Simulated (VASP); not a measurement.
**Geometry relaxation of CaSe (part 1 of 4)**

CaSe (slab, 8 atoms in the cell), computed with Kohn-Sham DFT of a periodic cell, PBE, VASP PAW PBE potentials, recommended, no spin polarisation (VASP 6.6.1).

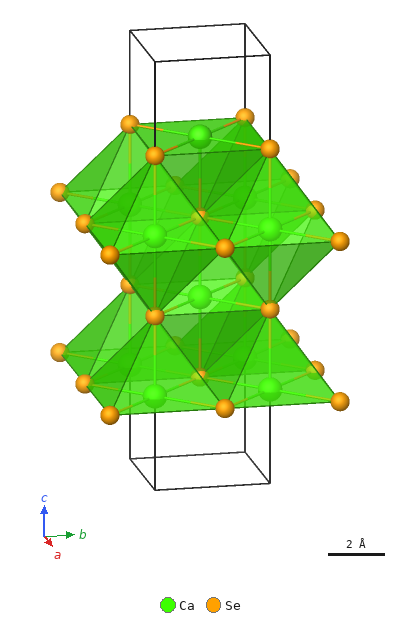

*The input geometry (polyhedral view of the cell of the calculation, with the vacuum cut short, seen slightly off an axis; polyhedra are completed across the faces of the cell). An atom can appear more than once, as a periodic image.*

**INCAR**
```
SYSTEM = CaSe
ALGO = Normal ; DIPOL = 0.5 0.5 0.500
EDIFF = 1E-7 ; EDIFFG = -0.01
ENCUT = 520 ; GGA = PE
IBRION = 2 ; IDIPOL = 3
ISIF = 2 ; ISMEAR = 0
KPAR = 2 ; LASPH = .True.
LCHARG = .False. ; LDIPOL = .True.
LREAL = .False. ; LWAVE = .False.
NELM = 120 ; NSW = 90
PREC = Accurate ; SIGMA = 0.03
```

**KPOINTS**
```
k-points
0
Gamma
  6 6 1
  0 0 0
```

**POSCAR**
```
CaSe
1.0
    4.2181464700      0.0000000000      0.0000000000
    0.0000000000      4.2181464700      0.0000000000
    0.0000000000      0.0000000000     30.9480400000
Ca Se
4 4
Direct
    0.0000000000      0.0000000000      0.3554344600
    0.5000000000      0.5000000000      0.4518114900
    1.0000000000      1.0000000000      0.5481885100
    0.5000000000      0.5000000000      0.6445655400
    0.5000000000      0.5000000000      0.3554344600
    0.0000000000      1.0000000000      0.4518114900
    0.5000000000      0.5000000000      0.5481885100
    0.0000000000      1.0000000000      0.6445655400
```

Run as:
```bash
cat potpaw_PBE.64/Ca_sv/POTCAR potpaw_PBE.64/Se/POTCAR > POTCAR
mpirun -np 2 vasp_std > vasp.out
```

**OSZICAR**
```
N       E                     dE             d eps       ncg     rms          rms(c)
DAV:   1     0.535205156696E+03    0.53521E+03   -0.28791E+04   968   0.135E+03
DAV:   2     0.137672270086E+02   -0.52144E+03   -0.51168E+03   980   0.352E+02
DAV:   3    -0.345103421794E+02   -0.48278E+02   -0.48086E+02  1064   0.808E+01
DAV:   4    -0.382374977071E+02   -0.37272E+01   -0.37215E+01  1352   0.243E+01
DAV:   5    -0.384766403467E+02   -0.23914E+00   -0.23911E+00  1256   0.459E+00    0.879E+00
DAV:   6    -0.373491543731E+02    0.11275E+01   -0.22911E+00   896   0.490E+00    0.530E+00
DAV:   7    -0.370903003061E+02    0.25885E+00   -0.16509E+00   984   0.453E+00    0.142E+00
DAV:   8    -0.370810689484E+02    0.92314E-02   -0.30372E-01   978   0.205E+00    0.416E-01
DAV:   9    -0.370770701662E+02    0.39988E-02   -0.26007E-02  1112   0.551E-01    0.272E-01
DAV:  10    -0.370745021283E+02    0.25680E-02   -0.67309E-03   874   0.286E-01    0.138E-01
DAV:  11    -0.370708264049E+02    0.36757E-02   -0.65139E-03   880   0.225E-01    0.884E-02
DAV:  12    -0.370716397895E+02   -0.81338E-03   -0.17955E-03   908   0.147E-01    0.566E-02
DAV:  13    -0.370718310379E+02   -0.19125E-03   -0.61691E-04   880   0.883E-02    0.375E-02
DAV:  14    -0.370727985010E+02   -0.96746E-03   -0.39685E-04  1016   0.764E-02    0.272E-02
DAV:  15    -0.370734447426E+02   -0.64624E-03   -0.17258E-04   856   0.519E-02    0.155E-02
DAV:  16    -0.370738802833E+02   -0.43554E-03   -0.30487E-05  1000   0.181E-02    0.836E-03
DAV:  17    -0.370742779341E+02   -0.39765E-03   -0.26566E-05   890   0.129E-02    0.470E-03
DAV:  18    -0.370745300156E+02   -0.25208E-03   -0.17516E-05   708   0.927E-03    0.272E-03
DAV:  19    -0.370746506594E+02   -0.12064E-03   -0.84532E-06   708   0.540E-03    0.152E-03
DAV:  20    -0.370746929116E+02   -0.42252E-04   -0.35064E-06   734   0.348E-03    0.772E-04
DAV:  21    -0.370747120079E+02   -0.19096E-04   -0.15703E-06   682   0.190E-03    0.340E-04
DAV:  22    -0.370747158500E+02   -0.38421E-05   -0.25554E-07   684   0.918E-04    0.204E-04
DAV:  23    -0.370747177885E+02   -0.19384E-05   -0.91736E-08   594   0.546E-04    0.969E-05
DAV:  24    -0.370747186655E+02   -0.87700E-06   -0.29566E-08   600   0.347E-04    0.864E-05
DAV:  25    -0.370747193115E+02   -0.64601E-06   -0.14985E-08   544   0.286E-04    0.686E-05
DAV:  26    -0.370747195317E+02   -0.22018E-06   -0.32810E-09   560   0.197E-04    0.282E-05
DAV:  27    -0.370747195983E+02   -0.66615E-07   -0.19801E-10   536   0.126E-04
   1 F= -.37074720E+02 E0= -.37074720E+02  d E =-.370747E+02
       N       E                     dE             d eps       ncg     rms          rms(c)
DAV:   1    -0.370910678861E+02   -0.16348E-01   -0.30225E+00   760   0.897E+00    0.561E-01
DAV:   2    -0.370987442193E+02   -0.76763E-02   -0.11482E-01   876   0.174E+00    0.253E-01
DAV:   3    -0.370985364593E+02    0.20776E-03   -0.39524E-03  1138   0.255E-01    0.141E-01
DAV:   4    -0.370983311117E+02    0.20535E-03   -0.54953E-04   944   0.121E-01    0.405E-02
DAV:   5    -0.370983285487E+02    0.25630E-05   -0.26163E-04  1096   0.567E-02    0.175E-02
DAV:   6    -0.370983358749E+02   -0.73262E-05   -0.38024E-05  1176   0.199E-02    0.151E-02
DAV:   7    -0.370983532692E+02   -0.17394E-04   -0.53211E-06   822   0.927E-03    0.588E-03
DAV:   8    -0.370983755618E+02   -0.22293E-04   -0.54176E-06   838   0.768E-03    0.240E-03
DAV:   9    -0.370983870959E+02   -0.11534E-04   -0.10305E-06   760   0.294E-03    0.130E-03
DAV:  10    -0.370984012350E+02   -0.14139E-04   -0.19481E-06   666   0.287E-03    0.826E-04
DAV:  11    -0.370984117633E+02   -0.10528E-04   -0.15679E-06   724   0.241E-03    0.614E-04
DAV:  12    -0.370984169972E+02   -0.52339E-05   -0.62380E-07   678   0.139E-03    0.264E-04
DAV:  13    -0.370984207096E+02   -0.37124E-05   -0.43934E-07   664   0.127E-03    0.279E-04
DAV:  14    -0.370984217370E+02   -0.10274E-05   -0.36438E-08   602   0.544E-04    0.137E-04
DAV:  15    -0.370984228428E+02   -0.11058E-05   -0.93545E-08   612   0.626E-04    0.116E-04
DAV:  16    -0.370984232069E+02   -0.36409E-06   -0.15459E-08   576   0.361E-04    0.479E-05
DAV:  17    -0.370984233020E+02   -0.95131E-07   -0.62345E-09   536   0.202E-04
   2 F= -.37098423E+02 E0= -.37098423E+02  d E =-.237037E-01
       N       E                     dE             d eps       ncg     rms          rms(c)
DAV:   1    -0.370731726316E+02    0.25251E-01   -0.20638E+01   760   0.234E+01    0.145E+00
DAV:   2    -0.371245816715E+02   -0.51409E-01   -0.76182E-01   870   0.448E+00    0.663E-01
DAV:   3    -0.371234360838E+02    0.11456E-02   -0.27564E-02  1130   0.665E-01    0.369E-01
DAV:   4    -0.371223348174E+02    0.11013E-02   -0.37994E-03   928   0.316E-01    0.110E-01
DAV:   5    -0.371224799328E+02   -0.14512E-03   -0.15801E-03  1104   0.144E-01    0.427E-02
DAV:   6    -0.371225637624E+02   -0.83830E-04   -0.23703E-04  1200   0.515E-02    0.323E-02
DAV:   7    -0.371226827405E+02   -0.11898E-03   -0.47159E-05   844   0.279E-02    0.120E-02
DAV:   8    -0.371228040085E+02   -0.12127E-03   -0.33832E-05   846   0.188E-02    0.661E-03
DAV:   9    -0.371228855963E+02   -0.81588E-04   -0.15226E-05   952   0.101E-02    0.286E-03
DAV:  10    -0.371229267199E+02   -0.41124E-04   -0.56262E-06   802   0.522E-03    0.208E-03
DAV:  11    -0.371229696446E+02   -0.42925E-04   -0.98189E-06   712   0.560E-03    0.113E-03
DAV:  12    -0.371229838363E+02   -0.14192E-04   -0.21648E-06   760   0.270E-03    0.810E-04
DAV:  13    -0.371229952404E+02   -0.11404E-04   -0.18152E-06   704   0.255E-03    0.496E-04
DAV:  14    -0.371229986065E+02   -0.33661E-05   -0.21241E-07   704   0.105E-03    0.259E-04
DAV:  15    -0.371230022009E+02   -0.35943E-05   -0.34341E-07   642   0.106E-03    0.167E-04
DAV:  16    -0.371230029460E+02   -0.74512E-06   -0.34475E-08   594   0.568E-04    0.914E-05
DAV:  17    -0.371230032222E+02   -0.27616E-06   -0.11854E-08   538   0.320E-04    0.800E-05
DAV:  18    -0.371230032623E+02   -0.40182E-07   -0.25455E-09   554   0.221E-04
   3 F= -.37123003E+02 E0= -.37123003E+02  d E =-.482837E-01
       N       E                     dE             d eps       ncg     rms          rms(c)
DAV:   1    -0.371229187916E+02    0.84431E-04   -0.74529E-02   760   0.142E+00    0.878E-02
DAV:   2    -0.371231057908E+02   -0.18700E-03   -0.28162E-03   876   0.274E-01    0.395E-02
DAV:   3    -0.371231009803E+02    0.48105E-05   -0.96132E-05  1154   0.397E-02    0.223E-02
DAV:   4    -0.371230967895E+02    0.41908E-05   -0.13334E-05   920   0.187E-02    0.627E-03
DAV:   5    -0.371230970327E+02   -0.24325E-06   -0.56306E-06   938   0.858E-03    0.265E-03
DAV:   6    -0.371230971270E+02   -0.94303E-07   -0.89230E-07  1072   0.312E-03
   4 F= -.37123097E+02 E0= -.37123097E+02  d E =-.483775E-01
       N       E                     dE             d eps       ncg     rms          rms(c)
DAV:   1    -0.371259227812E+02   -0.28257E-02   -0.12036E+00   760   0.655E+00    0.345E-01
DAV:   2    -0.371289884254E+02   -0.30656E-02   -0.43275E-02   864   0.126E+00    0.157E-01
DAV:   3    -0.371290501723E+02   -0.61747E-04   -0.14170E-03  1232   0.158E-01    0.867E-02
DAV:   4    -0.371290195881E+02    0.30584E-04   -0.12190E-04   898   0.580E-02    0.283E-02
DAV:   5    -0.371290188329E+02    0.75520E-06   -0.32079E-05  1096   0.214E-02    0.702E-03
DAV:   6    -0.371290192763E+02   -0.44344E-06   -0.59427E-06  1202   0.831E-03    0.366E-03
DAV:   7    -0.371290210747E+02   -0.17984E-05   -0.11176E-06   804   0.547E-03    0.124E-03
DAV:   8    -0.371290234029E+02   -0.23282E-05   -0.29170E-07   684   0.223E-03    0.901E-04
DAV:   9    -0.371290262990E+02   -0.28960E-05   -0.20874E-07   652   0.152E-03    0.591E-04
DAV:  10    -0.371290307864E+02   -0.44874E-05   -0.50304E-07   682   0.188E-03    0.330E-04
DAV:  11    -0.371290325177E+02   -0.17313E-05   -0.11514E-07   658   0.865E-04    0.320E-04
DAV:  12    -0.371290343095E+02   -0.17918E-05   -0.15117E-07   618   0.773E-04    0.151E-04
DAV:  13    -0.371290348654E+02   -0.55592E-06   -0.24410E-08   592   0.420E-04    0.704E-05
DAV:  14    -0.371290353137E+02   -0.44826E-06   -0.30635E-08   562   0.348E-04    0.388E-05
DAV:  15    -0.371290355063E+02   -0.19261E-06   -0.78790E-09   562   0.236E-04    0.312E-05
DAV:  16    -0.371290355613E+02   -0.54941E-07   -0.32544E-09   536   0.141E-04
   5 F= -.37129036E+02 E0= -.37129036E+02  d E =-.593843E-02
       N       E                     dE             d eps       ncg     rms          rms(c)
DAV:   1    -0.371188481717E+02    0.10187E-01   -0.59949E+00   760   0.146E+01    0.770E-01
DAV:   2    -0.371341612137E+02   -0.15313E-01   -0.21606E-01   876   0.281E+00    0.350E-01
DAV:   3    -0.371344722532E+02   -0.31104E-03   -0.71160E-03  1240   0.358E-01    0.194E-01
DAV:   4    -0.371343246279E+02    0.14763E-03   -0.61896E-04   904   0.132E-01    0.639E-02
DAV:   5    -0.371343285665E+02   -0.39386E-05   -0.16703E-04  1106   0.490E-02    0.152E-02
DAV:   6    -0.371343335363E+02   -0.49698E-05   -0.29868E-05  1170   0.191E-02    0.845E-03
DAV:   7    -0.371343448742E+02   -0.11338E-04   -0.65245E-06   950   0.125E-02    0.286E-03
DAV:   8    -0.371343562596E+02   -0.11385E-04   -0.17962E-06   928   0.500E-03    0.223E-03
DAV:   9    -0.371343696752E+02   -0.13416E-04   -0.13991E-06   710   0.370E-03    0.130E-03
DAV:  10    -0.371343865856E+02   -0.16910E-04   -0.27296E-06   710   0.373E-03    0.811E-04
DAV:  11    -0.371343958837E+02   -0.92981E-05   -0.13686E-06   726   0.266E-03    0.698E-04
DAV:  12    -0.371343993190E+02   -0.34353E-05   -0.28281E-07   688   0.968E-04    0.295E-04
DAV:  13    -0.371344009377E+02   -0.16187E-05   -0.10008E-07   636   0.834E-04    0.127E-04
DAV:  14    -0.371344018099E+02   -0.87222E-06   -0.40354E-08   600   0.438E-04    0.956E-05
DAV:  15    -0.371344024170E+02   -0.60704E-06   -0.40238E-08   584   0.332E-04    0.679E-05
DAV:  16    -0.371344025321E+02   -0.11511E-06   -0.53253E-09   554   0.188E-04    0.372E-05
DAV:  17    -0.371344025648E+02   -0.32698E-07   -0.25592E-09   536   0.133E-04
   6 F= -.37134403E+02 E0= -.37134403E+02  d E =-.113054E-01
       N       E                     dE             d eps       ncg     rms          rms(c)
DAV:   1    -0.371343878724E+02    0.14660E-04   -0.50317E-03   760   0.423E-01    0.222E-02
DAV:   2    -0.371344005315E+02   -0.12659E-04   -0.18026E-04   876   0.814E-02    0.101E-02
DAV:   3    -0.371344007993E+02   -0.26776E-06   -0.58071E-06  1232   0.101E-02    0.561E-03
DAV:   4    -0.371344007036E+02    0.95665E-07   -0.48182E-07   808   0.362E-03
   7 F= -.37134401E+02 E0= -.37134401E+02  d E =-.113036E-01
       N       E                     dE             d eps       ncg     rms          rms(c)
DAV:   1    -0.371344318656E+02   -0.31066E-04   -0.33197E-02   760   0.107E+00    0.623E-02
DAV:   2    -0.371345246017E+02   -0.92736E-04   -0.12684E-03   832   0.206E-01    0.248E-02
DAV:   3    -0.371345207653E+02    0.38364E-05   -0.44201E-05  1182   0.279E-02    0.147E-02
DAV:   4    -0.371345194567E+02    0.13087E-05   -0.12110E-05   922   0.135E-02    0.397E-03
DAV:   5    -0.371345196435E+02   -0.18682E-06   -0.16928E-06   802   0.599E-03    0.250E-03
DAV:   6    -0.371345196307E+02    0.12843E-07   -0.19691E-07   768   0.170E-03
   8 F= -.37134520E+02 E0= -.37134520E+02  d E =-.118927E-03
       N       E                     dE             d eps       ncg     rms          rms(c)
DAV:   1    -0.371344704677E+02    0.49176E-04   -0.42772E-02   760   0.122E+00    0.709E-02
DAV:   2    -0.371345899935E+02   -0.11953E-03   -0.16408E-03   832   0.234E-01    0.287E-02
DAV:   3    -0.371345849802E+02    0.50133E-05   -0.57892E-05  1184   0.319E-02    0.170E-02
DAV:   4    -0.371345831925E+02    0.17878E-05   -0.15792E-05   928   0.154E-02    0.461E-03
DAV:   5    -0.371345834836E+02   -0.29108E-06   -0.22663E-06   848   0.685E-03    0.288E-03
DAV:   6    -0.371345834947E+02   -0.11109E-07   -0.27982E-07   872   0.192E-03
   9 F= -.37134583E+02 E0= -.37134583E+02  d E =-.182791E-03
```

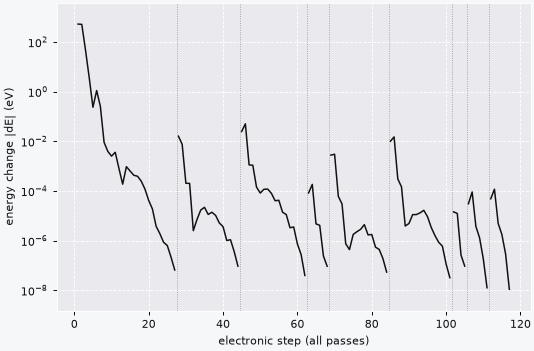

*Convergence of the self-consistent field: energy change |dE| against the electronic step. Each stretch between dotted lines is the SCF of one geometry step of a relaxation.*

The 9 ionic steps take 4 to 27 electronic steps each. The density is held fixed in the first few steps, and dE rises again when its update begins.

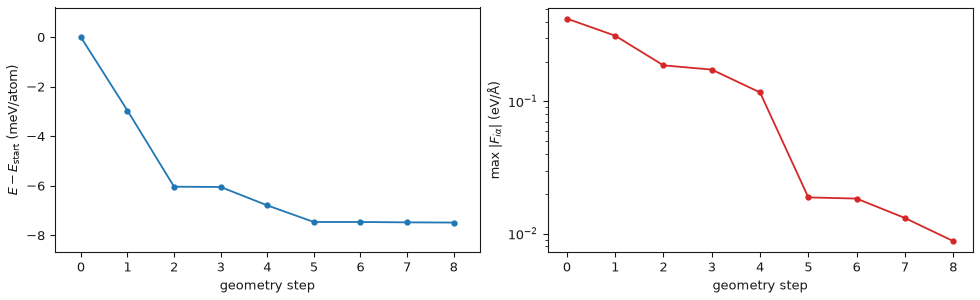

*Progress of the relaxation, step by step (steps are counted from 0).*

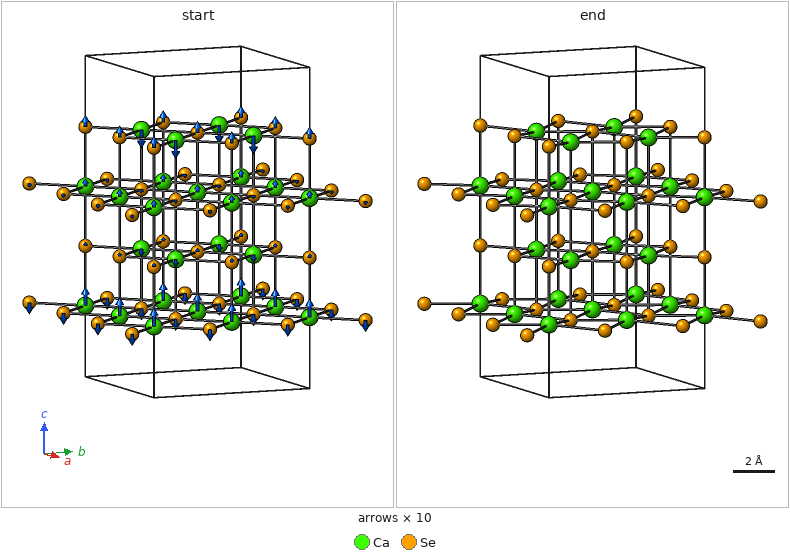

*Before (left) and after (right) the relaxation, at one scale (ball-and-stick view of the 2 × 2 repeat of the cell, with the vacuum cut short, with bonded neighbours outside it, seen slightly off an axis). The blue arrows give the displacements, magnified 10 times.*

The energy falls by 7.5 meV per atom in 8 geometry steps. The largest force component goes from 0.42 to 0.0088 eV/Å. The largest moves, 0.095 Å, are those of Ca1 and Ca4. Largest moves by element: Ca 0.095 Å, Se 0.061 Å. The lattice vectors keep their values. Among the contacts that change: Ca1–Se6 2.983 → 2.908 Å, Ca2–Se5 2.983 → 3.003 Å, Ca1–Se5 2.983 → 2.987 Å. Among the angles that change: Se8–Ca4–Se8 180.0° → 174.0°, Ca4–Se8–Ca4 180.0° → 174.0°, Ca3–Se8–Ca4 90.0° → 87.0°. (Atoms are counted from 1 in the order of the input.)

**Parts of OUTCAR**
```
SYSTEM = CaSe
   EDIFF = 1E-7
   EDIFFG = -0.01
   ENCUT = 520
   GGA = PE
   IBRION = 2
   ISIF = 2
   ISMEAR = 0
   LASPH = .True.
   LREAL = .False.
   NELM = 120
   NSW = 90
   PREC = Accurate

 ion  position               nearest neighbor table
   1  0.000  0.000  0.355-   5 2.98   5 2.98   5 2.98   5 2.98   6 2.98
   2  0.500  0.500  0.452-   7 2.98   6 2.98   6 2.98   6 2.98   6 2.98   5 2.98
   3  0.000  0.000  0.548-   6 2.98   7 2.98   7 2.98   7 2.98   7 2.98   8 2.98
   4  0.500  0.500  0.645-   8 2.98   8 2.98   8 2.98   8 2.98   7 2.98
   5  0.500  0.500  0.355-   1 2.98   1 2.98   1 2.98   1 2.98   2 2.98
   6  0.000  0.000  0.452-   3 2.98   2 2.98   2 2.98   2 2.98   2 2.98   1 2.98
   7  0.500  0.500  0.548-   2 2.98   3 2.98   3 2.98   3 2.98   3 2.98   4 2.98
   8  0.000  0.000  0.645-   4 2.98   4 2.98   4 2.98   4 2.98   3 2.98

  LATTYP: Found a simple tetragonal cell.
 ALAT       =     4.2181464700
 C/A-ratio  =     7.3368813103

  Lattice vectors:
```

The PBE relaxation behind this (8 atoms in its input) took 9.2 min on 2 MPI ranks of Intel Xeon 6975P-C (Granite Rapids). The host was shared, so the time is rough.
